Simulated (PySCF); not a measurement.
## NMR shielding calculation of C5H5ClN2

- system: C5H5ClN2 (2-chloro-3-methylpyrazine)
- method: GIAO KT2/pcSseg-1 NMR shielding, non-relativistic, gas phase (PySCF 2.14.0)

The geometry comes from this level: GFN2-xTB, MD frame at 2850 fs, 800 K. Figures and captions count atoms from 1; the log counts them from 0 in places.

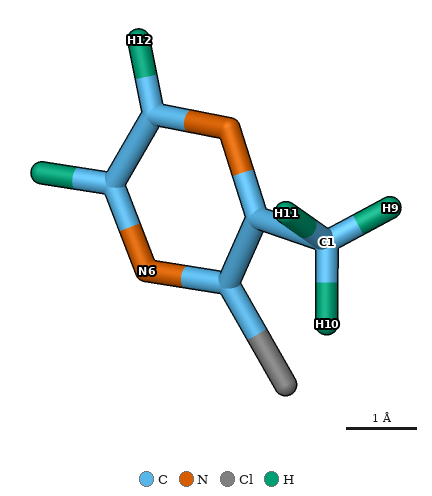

**Figure 1.** The structure as given in the input (stick view, seen at a tilt; atoms are numbered from 1 in the order of the input). Bond lengths as drawn: C–C 1.36 to 1.60 Å, C–Cl 1.67 Å, C–H 1.03 to 1.18 Å and C–N 1.33 to 1.38 Å.

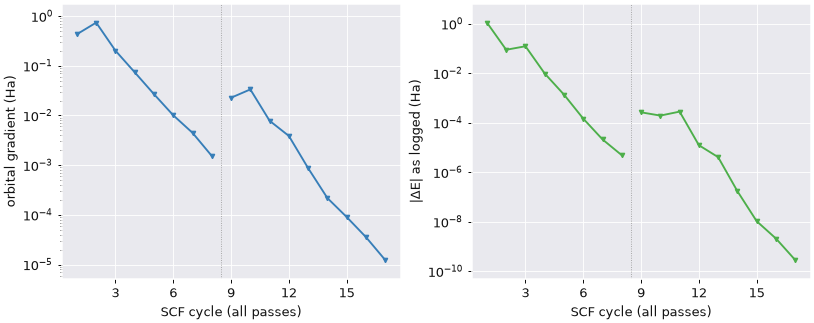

**Figure 2.** Convergence of the self-consistent field: orbital gradient and size of the energy change against the SCF cycle. The dotted line marks the change from a coarse to the final integration grid. The first 8 cycles use a coarse grid, the final grid takes over at cycle 9, and the field converges after 17 cycles in all.

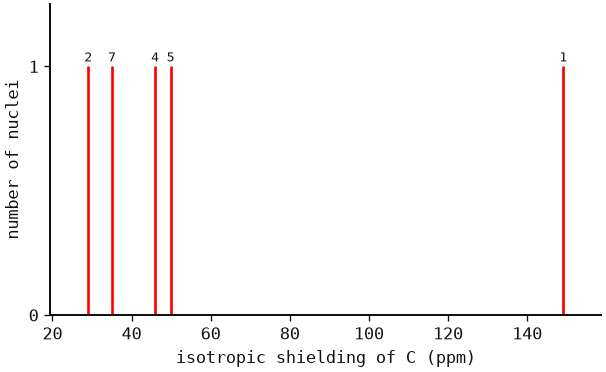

**Figure 3.** Isotropic shieldings of the carbon nuclei in this fixed geometry, labelled by atom number; shielding grows to the right, so chemical shift grows to the left. The least shielded is C2 (29.1 ppm), the most shielded C1 (149.2 ppm).

The input that produced these results follows, with the program's output.

Input
```
{"job": {"kind": "nmr", "xc": "KT2", "basis": "pcSseg-1", "pop": false}, "charge": 0, "multiplicity": 1}
C     -2.144679     5.031010     0.445787
C     -1.187452     3.749042     0.517060
N     -0.198486     3.811750     1.420880
C      0.787264     2.865414     1.257334
C      0.730454     1.924818     0.277017
N     -0.312129     1.804741    -0.545859
C     -1.366065     2.666915    -0.295579
Cl    -2.818736     2.493110    -1.110182
H     -2.672529     5.301802     1.283842
H     -2.736010     4.848941    -0.559791
H     -1.367363     5.853727     0.321604
H      1.507836     2.995189     2.055616
H      1.655050     1.301977     0.027741
```

The first line tells a small driver script what to run in PySCF; the rest is the geometry in Å.

Launched with:
```bash
OMP_NUM_THREADS=1 python <driver script> task.json out
```

Output
```
coarse grid: 12280 points
cycle   1  E = -771.7683834824  dE =  1.110e+00  |g| = 4.316e-01  |ddm| = 3.586e+00
cycle   2  E = -771.6797727401  dE =  8.861e-02  |g| = 7.395e-01  |ddm| = 1.340e+00
cycle   3  E = -771.8026562642  dE = -1.229e-01  |g| = 2.016e-01  |ddm| = 9.136e-01
cycle   4  E = -771.8123625099  dE = -9.706e-03  |g| = 7.393e-02  |ddm| = 2.795e-01
cycle   5  E = -771.8137244429  dE = -1.362e-03  |g| = 2.683e-02  |ddm| = 8.682e-02
cycle   6  E = -771.8138699083  dE = -1.455e-04  |g| = 1.009e-02  |ddm| = 3.236e-02
cycle   7  E = -771.8138909752  dE = -2.107e-05  |g| = 4.474e-03  |ddm| = 1.356e-02
cycle   8  E = -771.8138958147  dE = -4.840e-06  |g| = 1.533e-03  |ddm| = 5.477e-03
final grid: 116632 points
cycle   9  E = -771.8010707447  dE = -2.628e-04  |g| = 2.276e-02  |ddm| = 7.734e-02
cycle  10  E = -771.8008768430  dE =  1.939e-04  |g| = 3.346e-02  |ddm| = 6.194e-02
cycle  11  E = -771.8011572079  dE = -2.804e-04  |g| = 7.833e-03  |ddm| = 4.854e-02
cycle  12  E = -771.8011695353  dE = -1.233e-05  |g| = 3.872e-03  |ddm| = 1.052e-02
cycle  13  E = -771.8011735843  dE = -4.049e-06  |g| = 8.709e-04  |ddm| = 4.641e-03
cycle  14  E = -771.8011737544  dE = -1.701e-07  |g| = 2.177e-04  |ddm| = 9.011e-04
cycle  15  E = -771.8011737648  dE = -1.045e-08  |g| = 9.047e-05  |ddm| = 3.169e-04
cycle  16  E = -771.8011737669  dE = -2.084e-09  |g| = 3.567e-05  |ddm| = 1.260e-04
cycle  17  E = -771.8011737672  dE = -2.826e-10  |g| = 1.234e-05  |ddm| = 4.357e-05
converged SCF energy = -771.8011737672

GIAO shielding tensors (ppm)
atom      isotropic    diamagn.    paramagn.     s11        s22        s33       span
  0 C      149.150     246.456     -97.306    127.527    141.558    178.366     50.839
  1 C       29.072     259.856    -230.784    -49.056     14.609    121.663    170.719
  2 N     -101.418     332.658    -434.076   -376.024   -192.499    264.270    640.294
  3 C       45.962     254.675    -208.713    -50.433     45.523    142.797    193.231
  4 C       49.892     249.566    -199.673    -33.997     51.604    132.070    166.067
  5 N      -95.780     330.898    -426.678   -382.181   -150.918    245.758    627.939
  6 C       35.077     248.541    -213.463    -51.703     64.628     92.308    144.010
  7 Cl     682.317    1150.762    -468.445    533.274    642.177    871.499    338.225
  8 H       29.440      27.191       2.249     26.680     27.699     33.940      7.260
  9 H       26.068      26.356      -0.288     19.797     27.728     30.680     10.884
 10 H       28.157      22.918       5.239     24.278     26.836     33.358      9.080
 11 H       23.212      30.611      -7.399     19.368     23.769     26.499      7.130
 12 H       22.662      31.302      -8.639     18.477     24.482     25.027      6.550
```

Summary

- outcome: converged
- total energy: −771.801174 hartree
- HOMO: −6.49 eV
- LUMO: −2.84 eV
- dipole moment: 1.10 D
- isotropic shielding, C: 29.1 to 149.2 ppm
- isotropic shielding, N: −101.4 to −95.8 ppm
- isotropic shielding, Cl: 682.3 ppm
- isotropic shielding, H: 22.7 to 29.4 ppm
- hardware: 1 CPU thread, shared host
- wall time: 30 s
- peak memory: 0.67 GiB

Hardware used: one thread of Arm Neoverse V1. The machine was shared with other jobs.
